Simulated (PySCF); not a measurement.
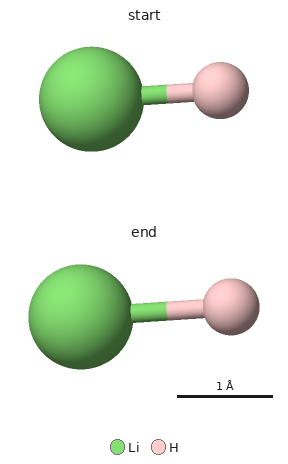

The structure of LiH before (top) and after (bottom) a relaxation, at one scale.

A ball-and-stick model, seen at a tilt.

The start comes from GFN2-xTB.

All numbers below come from PySCF 2.14.0, density-fitted response routines, PBE0-D3(BJ)/def2-SVP geometry optimisation, gas phase. 

What changed between the two?

Answer. Over 4 geometry steps the energy falls by 5.17 kcal/mol. The largest moves after the best rigid fit, 0.11 Å, are those of Li and H atoms. Largest moves by element: H 0.11 Å, Li 0.11 Å. Some distances before and after: H–Li 1.371 → 1.598 Å. Cost: 0.76 s on 1 thread of Arm Neoverse V1 (shared host).
